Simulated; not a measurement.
```xyz
11

Si   -0.1163    0.2431   -0.3511
O    -0.9155    0.3963    1.1719
Si   -1.2532   -0.4068    2.6571
H    -1.7077   -1.8412    2.4246
H    -0.0281   -0.4417    3.5543
H    -2.3568    0.3547    3.3553
N     1.5748   -0.2495   -0.3022
H     1.8603   -1.2226   -0.3621
H     2.3310    0.3939   -0.0865
H    -0.1955    1.6213   -0.9544
H    -0.8231   -0.8281   -1.1576
```

All numbers below come from RKS PBE-D4/6-31G.

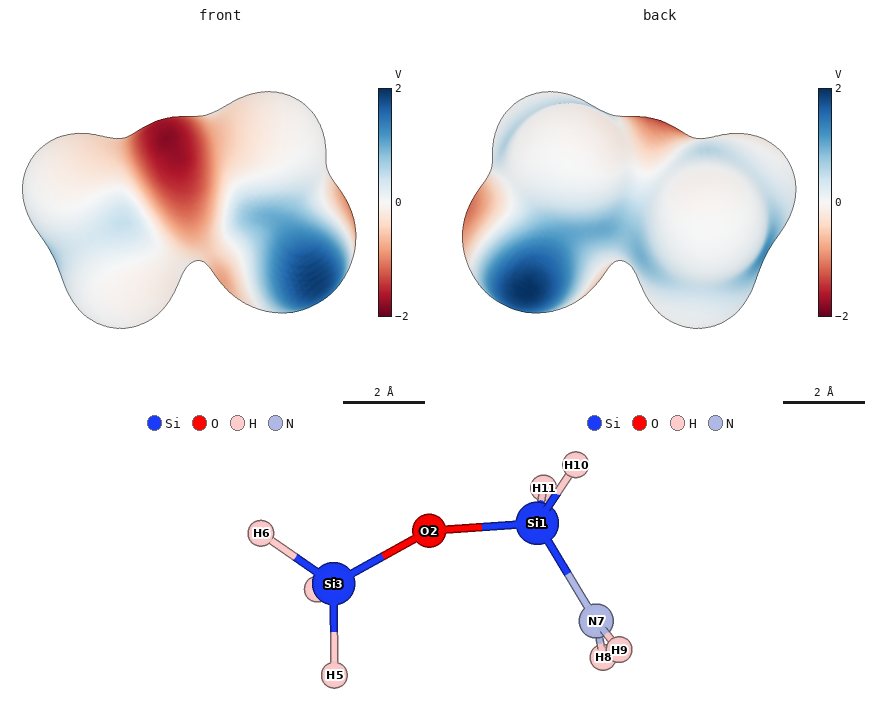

H$_{7}$NOSi$_{2}$. The molecular electrostatic potential painted on the density surface at 0.002 e/bohr³, seen from the front and from behind; red is negative and blue positive. The bare structure is drawn below in the same view.

Describe the electrostatic potential map.

The most negative region (about −1.7 V) lies over O2, the most positive (about +1.9 V) over H8 and H9. O2 is a likely acceptor of a hydrogen bond.

Run time: the PBE-D4/6-31G relaxation behind this (11 atoms in its input) took 78 s on one thread of Arm Neoverse V1, with a peak memory of 0.14 GiB. The host was shared, so the time is rough. The program was a development build.
